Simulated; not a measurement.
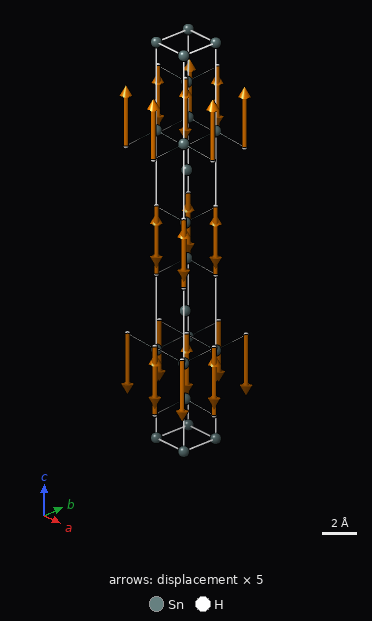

A relaxation of a crystal of Sn$_{3}$H$_{2}$ (built on the tetradymite_166 type). The starting structure is drawn; orange arrows show the displacements (the part carried along by the change of the cell is left out), magnified 5 times.

A ball-and-stick model of the conventional cell (3 times the calculation's cell), seen slightly off an axis. Lengths and directions refer to the drawn axes.

Case: tetradymite type (R-3m, No. 166).

Level of theory: DFT PBE, scalar-relativistic, plane waves, PAW. (plane-wave cutoff 420 eV; k-point mesh 12 × 12 × 12; occupations gaussian; smearing width 0.1 eV; no spin polarisation; cell and atoms relaxed; force threshold 0.01 eV/Å; at most 80 steps)

Question: Atoms of which element are displaced furthest, and by how much?

Answer: Hydrogen: up to 0.78 Å, against 0.09 Å for tin.

Question: Describe the change and its energy.

Answer: The largest moves relative to the cell, 0.78 Å, are those of H atoms. By element the largest moves are H 0.78 Å, Sn 0.09 Å. Cell: a = b 3.597 → 3.704 Å (+3.0 %), c 24.832 → 23.560 Å (−5.1 %). Volume +0.6 %. Near-neighbour distances that change, for instance: H–Sn 2.197 → 2.147 Å. The space group stays R-3m (No. 166). The energy falls by 64.1 meV per atom in 9 accepted moves (11 points after the start). The largest force component goes from 0.15 to 0.0004 eV/Å. Pressure: 0.29 GPa at the start and 0.01 GPa at the end. The line search rejected the trial step at point 4 of the run, counted from 0. At 1 point the geometry stayed and the basis and grid were re-selected for the new cell (energy shift of 0.2 meV per atom at most each time).

The PBE cell relaxation behind this (5 atoms in its input) took 7.1 min (wall time) on one thread of Intel Xeon Platinum 8259CL (Skylake/Cascade Lake), with a peak memory of 0.68 GiB. Command: `dft run input.yaml --threads 1 --pin off --max-ram 2560MiB --backend cpu --events-out ev --progress --plain --runs-dir out`. The host was shared with other jobs. The program was a development build.
